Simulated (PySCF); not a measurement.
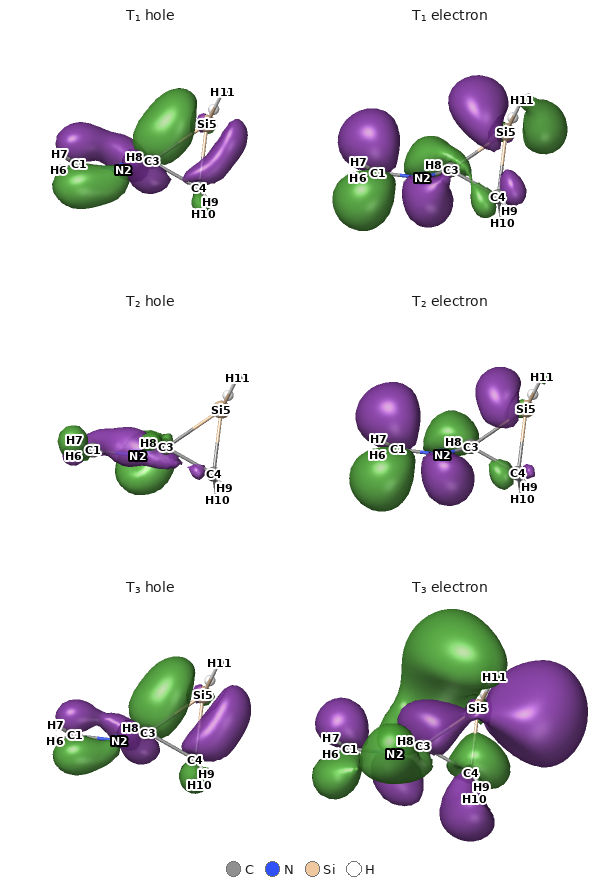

*C$_{3}$H$_{7}$NSi, SMILES `C=NC1C[SiH2]1`. Leading natural transition orbitals (TDA triplet states).*

Level of theory: B3LYP/6-31+G* (PySCF), at a geometry from GFN2-xTB. No frequency check shows the geometry to be a minimum.

Input

```python
import numpy as np
from pyscf import gto, scf, dft, tdscf
from pyscf.scf import atom_ks, atom_hf
from scipy.linalg import block_diag

def solve(mol, dm0=None, hcore=None):
    mf = (dft.UKS if mol.spin else dft.RKS)(mol, xc='b3lyp')
    mf.grids.level = 3
    mf = mf.density_fit(auxbasis='def2-universal-jkfit')
    mf.conv_tol, mf.max_cycle = 1e-8, 80
    if hcore is not None:
        mf.get_hcore = lambda *args: hcore
    mf.kernel(dm0)
    if not mf.converged:
        mf = mf.newton().run(mf.mo_coeff, mf.mo_occ, max_cycle=30)
    assert mf.converged, 'SCF not converged'
    return mf

mol = gto.M(atom='''
C     -2.40619     0.28583     0.05716
N     -1.26827    -0.00372    -0.39986
C     -0.20981    -0.32089     0.43208
C      0.88546    -1.19595    -0.18912
Si     1.42524     0.58722    -0.01432
H     -3.18368     0.56522    -0.63652
H     -2.66112     0.27825     1.12299
H     -0.44380    -0.50227     1.48650
H      1.28368    -1.96259     0.46060
H      0.63733    -1.57954    -1.16850
H      2.27897     0.93983     1.10758
H      1.39638     1.45206    -1.17396
''', basis='6-31+g*', charge=0, spin=0, verbose=4)
mf = solve(mol)
td = mf.TDA()
td.nstates, td.singlet, td.conv_tol = 4, False, 1e-5
td.kernel()
td.analyze()
x, y = np.array([p[0] for p in td.xy]), np.array([p[1] + 0 * p[0] for p in td.xy])
f, mu = np.zeros(len(td.e)), np.zeros((len(td.e), 3))
nto = [td.get_nto(state=i + 1, verbose=4) for i in range(len(td.e))]
# spherically averaged free atoms, for the promolecule
atm = atom_ks.get_atm_nrks(mol, xc='b3lyp')
pro = block_diag(*[(atm[a[0]][2] * atm[a[0]][3]) @ atm[a[0]][2].T for a in mol._atom])
np.savez('result.npz', e=td.e, f=f, ok=td.converged, w=[n[0] for n in nto], nto=[n[1] for n in nto], x=x, y=y, c=mf.mo_coeff, occ=mf.mo_occ, eps=mf.mo_energy, pro=pro, mu=mu)
```

Run with:

```sh
OMP_NUM_THREADS=1 python input.py
```

The run took 100 s on 1 thread of Intel(R) Xeon(R) Platinum 8488C (Sapphire Rapids), with other jobs on the host, peak memory 0.62 GiB.

Q: Describe these excited states.

A: By state:
- T₁: 3.70 eV (335 nm), spin-forbidden from the singlet ground state; the leading pair carries 98 %; hole on Si5 (23 %), C1 (22 %) and C3 (19 %), electron on C1 (32 %), N2 (24 %) and Si5 (21 %); their centroids lie 0.6 Å apart.
- T₂: 4.23 eV (293 nm), spin-forbidden from the singlet ground state; the leading pair carries 99 %; hole on N2 (58 %), C1 (12 %) and C3 (9 %), electron on C1 (38 %), N2 (32 %) and Si5 (10 %); their centroids lie 0.5 Å apart.
- T₃: 4.58 eV (271 nm), spin-forbidden from the singlet ground state, partly diffuse acceptor orbital; the leading pair carries 89 %; hole on Si5 (30 %), C3 (20 %) and C1 and C4 (14 % each), electron on Si5 (40 %), C3 and C4 (12 % each) and N2 (10 %) (atom shares of so diffuse an orbital are rough); their centroids lie 0.7 Å apart.
